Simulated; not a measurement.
# Calculations on C₂H₆BS

## 1. Relaxation

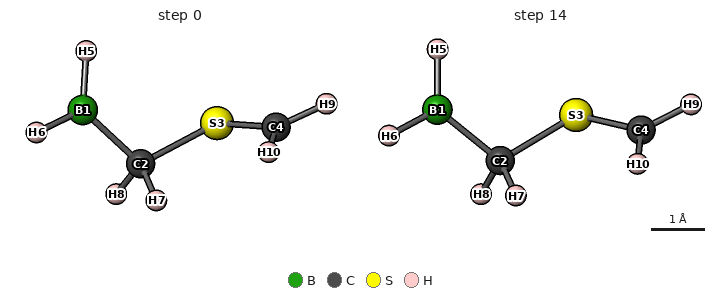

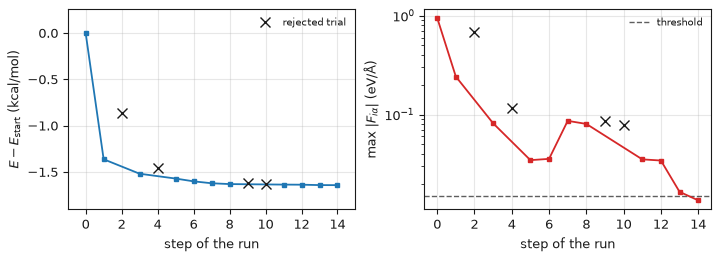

First and last geometry of a relaxation of C2H6BS (charge +1), with the history of the run. Style: ball-and-stick. Shown face on.

The run was meant to prepare an end point of a later path (torsion) calculation, from a guessed geometry; whether the relaxed structure still is that end point isn't judged here.

Theory: RKS B3LYP-D4/def2-SVP. Set-up: no spin polarisation; force threshold 0.015 eV/Å; at most 40 steps.

Read the history and describe the run.

It converged. The largest move after the best rigid fit is that of H10, 0.30 Å. By element the largest moves are H 0.30 Å, S 0.20 Å, C 0.11 Å, B 0.11 Å. Among the contacts that change: B1–H5 1.163 → 1.200 Å, C4–H10 1.080 → 1.098 Å, C2–H8 1.094 → 1.110 Å, C2–S3 1.806 → 1.821 Å. Among the angles between lasting bonds that change: C2–S3–C4 105.1° → 107.4°. The energy falls by 1.64 kcal/mol in 10 accepted moves (14 points after the start). The largest force component goes from 0.95 to 0.014 eV/Å. The line search rejected the trial steps at points 2, 4, 9, 10 of the run, counted from 0. The run took of the order of 60 core-seconds on a shared host.

```
step  E − E(0), kcal/mol  largest force component, eV/Å      note
   0                0.00                         0.9496          
   1               -1.36                         0.2419          
   2               -0.86                         0.6864  rejected
   3               -1.52                         0.0816          
   4               -1.45                         0.1164  rejected
   5               -1.57                         0.0346          
   6               -1.60                         0.0356          
   7               -1.62                         0.0863          
   8               -1.63                         0.0804          
   9               -1.62                         0.0855  rejected
  10               -1.63                         0.0785  rejected
  11               -1.64                         0.0352          
  12               -1.64                         0.0343          
  13               -1.64                         0.0165          
  14               -1.64                         0.0136
```

## 2. Relaxation

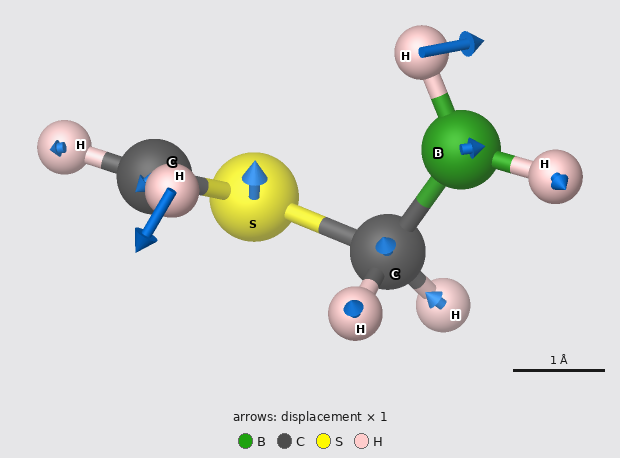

A relaxation of C$_{2}$H$_{6}$BS (charge +1). The starting structure is drawn; blue arrows show the displacements, at their true length. The two geometries are superimposed by the best rigid fit.

Style: ball-and-stick. Shown at a tilt.

The run was meant to prepare an end point of a later path (torsion) calculation, from a guessed geometry; whether the relaxed structure still is that end point isn't judged here.

Level of theory: RKS B3LYP-D4/def2-SVP.

Input file:
```yaml
crystal:
  periodic: [false, false, false]
  atoms:
    - { symbol: B, position_ang: [-0.97381, 1.4405, 0.27453] }
    - { symbol: C, position_ang: [-0.60026, 0.15646, -0.56966] }
    - { symbol: S, position_ang: [1.17595, -0.13972, -0.70726] }
    - { symbol: C, position_ang: [1.69567, 0.92511, -1.80245] }
    - { symbol: H, position_ang: [-0.1608, 2.204, 0.605] }
    - { symbol: H, position_ang: [-2.09767, 1.58844, 0.534] }
    - { symbol: H, position_ang: [-1.10052, -0.7486, -0.22931] }
    - { symbol: H, position_ang: [-0.95491, 0.36168, -1.58386] }
    - { symbol: H, position_ang: [2.73795, 0.90899, -2.08728] }
    - { symbol: H, position_ang: [1.06516, 1.66422, -2.27481] }
total_charge: 1
basis:
  gaussian: { orbitals: def2-SVP }
hamiltonian:
  xc: b3lyp
  dispersion: d4
relax:
  f_tol: 0.015
  max_steps: 40
output:
  orbitals: {}
```

Command:
```bash
dft run input.yaml --threads 1 --pin off --max-ram 2048MiB --backend cpu --events-out ev --progress --plain --runs-dir out
```

### What happened in the run?

H5 moves most after the best rigid fit: 0.87 Å. Largest moves by element: H 0.87 Å, S 0.49 Å, B 0.28 Å, C 0.28 Å. Among the contacts that change: B1–H5 1.163 → 1.200 Å, C2–H7 1.089 → 1.110 Å, C4–H10 1.080 → 1.098 Å, C2–S3 1.806 → 1.821 Å. Bond angles that change, for instance: B1–C2–H8 105.4° → 114.5°, B1–C2–H7 113.6° → 105.6°, S3–C2–H7 109.8° → 105.4°. Among other motions, groups turn about C2–S3 by about 35°, B1–C2 by about 25°. After 22 accepted moves (27 points after the start) the energy has fallen by 12.6 kJ/mol. Largest force component: 0.94 eV/Å at the start, 0.012 eV/Å at the end. The line search rejected the trial steps at points 3, 5, 16, 23, 26 of the run, counted from 0.

## 3. Path

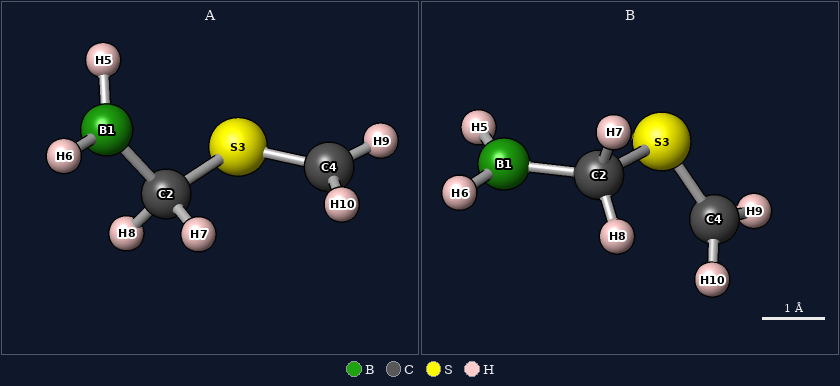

The two relaxed end points of a path for C$_{2}$H$_{6}$BS (charge +1). The picture is a ball-and-stick view, seen at a tilt.

Theory: RKS B3LYP-D4/def2-SVP.

Set-up: 5 movable images; climbing image; force threshold 0.05 eV/Å; iteration limit 58.

Start:
```xyz
10

B    -1.0266    1.5292    0.2358
C    -0.6012    0.1738   -0.4688
S     1.2025   -0.0697   -0.5155
C     1.5266   -1.4366    0.2836
H    -0.2217    2.3703    0.5287
H    -2.2021    1.6762    0.4223
H    -1.1023   -0.7235   -0.0724
H    -0.9120    0.2805   -1.5288
H     2.5826   -1.7173    0.3947
H     0.7540   -2.0828    0.7203
```

End:
```xyz
10

B    -0.9505    1.5966    0.0050
C    -0.7792    0.0212    0.0637
S     0.7034   -0.4991    0.9840
C     1.6325   -1.3468   -0.0315
H    -0.2655    2.3318    0.6610
H    -1.8281    2.0018   -0.7046
H    -1.6398   -0.3498    0.6584
H    -0.8215   -0.4798   -0.9165
H     2.5985   -1.7039    0.3488
H     1.3502   -1.5721   -1.0683
```

**What barrier does the band find between them, and by what path?**

The two ends have the same energy, and the highest point, image 3, lies 3.73 kJ/mol above the start. The motion is a rotation about the C2–S3 bond by about 130°. No bond forms or breaks between the ends. Among the angles between lasting bonds that change up to the highest image: B1–C2–H8 105.5° → 109.6°, B1–C2–H7 114.5° → 111.3°. The band converged in 10 iterations. The largest component of the band force went from 6.3 to 0.042 eV/Å. The climbing image converged on the top of the path. Its vibrational analysis gives one imaginary mode (68i cm⁻¹), as a transition state must have.

Energies of the converged images:

| image | path (Å) | E (kJ/mol) |
| --- | --- | --- |
| 0 | 0.00 | 0.00 |
| 1 | 0.61 | 0.82 |
| 2 | 1.22 | 2.68 |
| 3 | 1.82 | 3.73 |
| 4 | 2.44 | 2.81 |
| 5 | 3.06 | 0.90 |
| 6 | 3.68 | 0.00 |

The geometry at the top of the path:

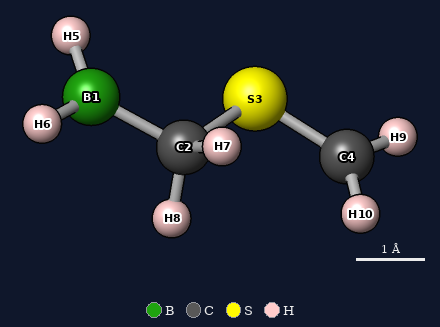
